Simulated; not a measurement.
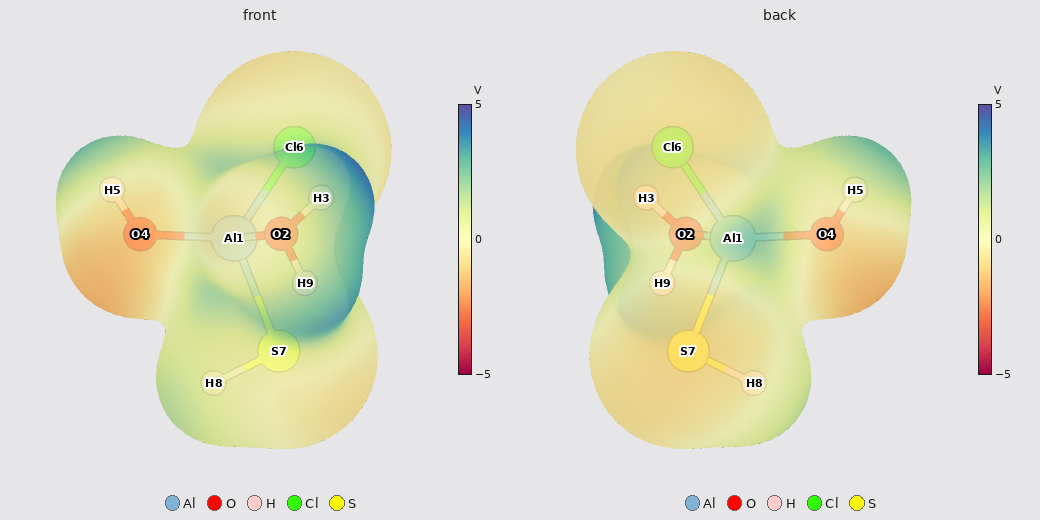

Figure 1: AlClH$_{4}$O$_{2}$S. The molecular electrostatic potential painted on the density surface at 0.004 e/bohr³, seen from the front and from behind; the colour scale runs from red (negative) to blue (positive).

The calculation used an electronic-structure code, RKS PBE/def2-SVP.

```
atom    x (Å)    y (Å)    z (Å)
  Al   0.0562   0.5368   0.1655
   O  -0.2024  -0.1641   2.0285
   H  -1.1060  -0.5446   2.0801
   O   1.5798  -0.0126  -0.4112
   H   1.6728  -0.7633  -1.0173
  Cl  -1.7842  -0.2589  -0.6087
   S   0.0229   2.6692   0.8543
   H   1.3843   2.7420   0.8249
   H  -0.2395   0.7158   2.4851
```

Q: Describe the electrostatic potential map.

A: The most negative region (about −1.7 V) lies over O4, the most positive (about +4.2 V) over H3. O4 is a likely acceptor of a hydrogen bond.

The PBE/def2-SVP relaxation behind this (9 atoms in its input) took 24 s of wall time on 2 threads of Arm Neoverse V1, with a peak memory of 0.15 GiB. The host was shared, and the program was a development build.
